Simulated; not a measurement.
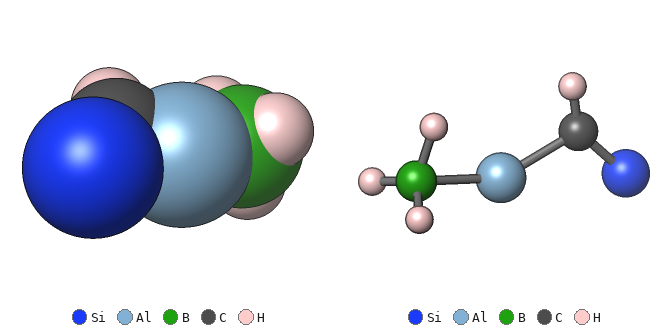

Two views of one molecule.

The geometry was computed by an optimisation with PBE0-D4/def2-TZVP. No frequency run is at hand to confirm it as a minimum.

Description:

Formula CH4AlBSi. This geometry has Cs symmetry. Coordination, clear cases only: 1 Al bent; 1 C trigonal planar.

More results for the same structure follow; atom numbers are the same in all pictures, views and colours differ.

**Dipole moment**

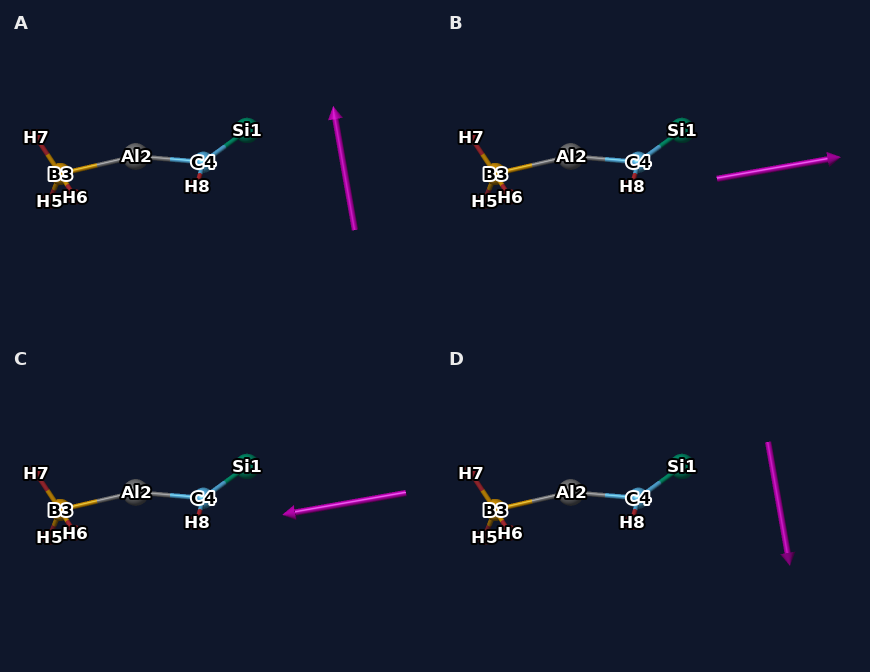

The same molecule four times, each with an arrow. No frequency run is at hand to confirm it as a minimum. Level of theory: RKS PBE0-D4/def2-TZVP.

Question: Which arrow points along the dipole moment, from the negative to the positive end?

Answer: B. The dipole moment is 4.38 D; it points from the side of H5, H7 to the side of Si1 (the outermost atoms at the two ends).

**Charges**

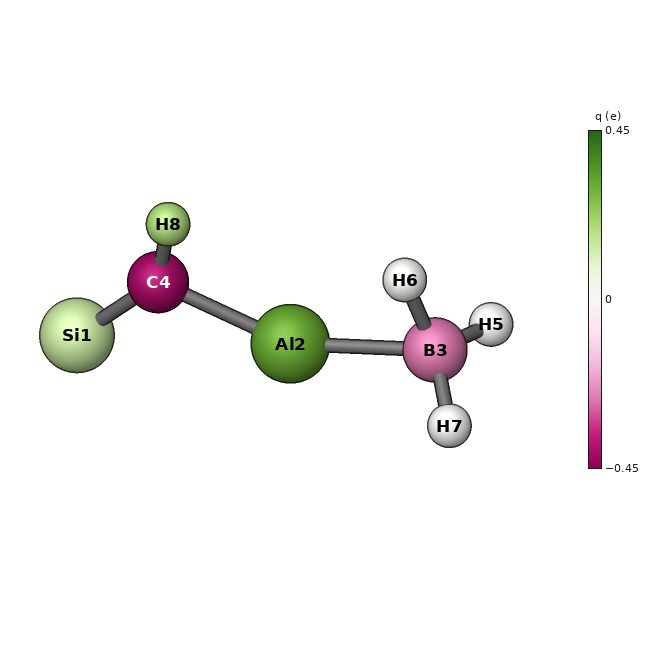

Atoms are coloured by their Mulliken charges. No frequency run is at hand to confirm it as a minimum. Properties computed with RKS PBE0-D4/def2-TZVP.

Question: Which atom carries the highest charge (most positive or least negative)?

Answer: Al2 (0.31 e).

Question: And the lowest?

Answer: C4 (−0.41 e).

Give the Mulliken charges atom by atom.

```
atom  value (e)
 Si1       0.14
 Al2       0.31
  B3      −0.26
  C4      −0.41
  H5       0.01
  H6       0.01
  H7       0.01
  H8       0.19
```

**Electronic properties**

No frequency run is at hand to confirm it as a minimum. Level of theory: RKS PBE-D4/def2-TZVPP.

Question: What is the dispersion correction?

Answer: −18.0 kJ/mol.

Mulliken values depend strongly on the basis set and can even reverse the polarity of a bond.

Wall-clock times with 8 atoms in the input: PBE-D4/def2-TZVPP, 1.6 s; PBE0-D4/def2-TZVP, 30 s. They ran on 2 threads of Intel Xeon Platinum 8488C. Launch command: `dft run in.yaml --threads 2 --pin off --events-out ev --progress --plain --max-ram 4352MiB`. Each time covers all that its run computed. The hosts were shared, so the times are rough. The program was a development build.
